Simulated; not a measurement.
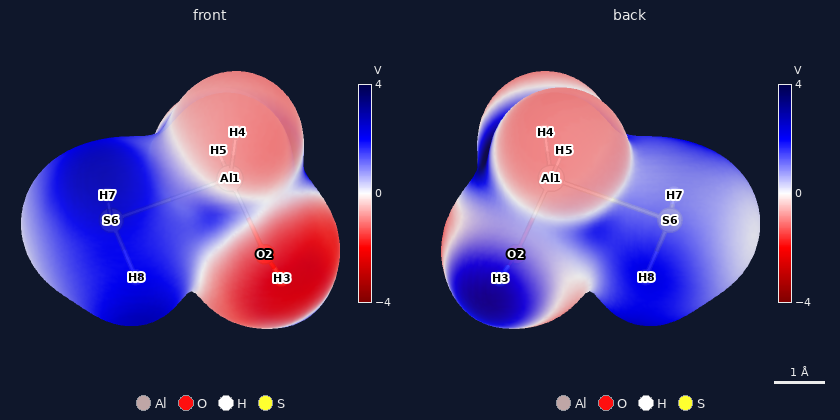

The picture shows: AlH$_{5}$OS. The molecular electrostatic potential painted on the density surface at 0.004 e/bohr³, seen from the front and from behind; the colour scale runs from red (negative) to blue (positive).

The calculation used RKS BHLYP-D4/def2-TZVP.

| atom | x (Å) | y (Å) | z (Å) |
| --- | --- | --- | --- |
| Al | -0.0228 | 0.0477 | 0.2782 |
| O | -0.3064 | -0.6479 | 1.8118 |
| H | -1.1121 | -1.0834 | 2.0498 |
| H | 1.4744 | 0.0946 | -0.2032 |
| H | -1.2211 | 0.0969 | -0.7446 |
| S | -0.0906 | 2.5154 | 1.1789 |
| H | 1.2140 | 2.7725 | 1.0850 |
| H | -0.0034 | 2.0763 | 2.4350 |

### Where is the surface potential most negative and most positive?

The most negative region (about −2.1 V) lies over O2, the most positive (about +3.8 V) over Al1. O2 is a likely acceptor of a hydrogen bond.

The BHLYP-D4/def2-TZVP relaxation behind this (8 atoms in its input) took 14 s on 4 threads of Arm Neoverse V1, with a peak memory of 0.28 GiB. The host was shared, so the time is rough. The program was a development build.
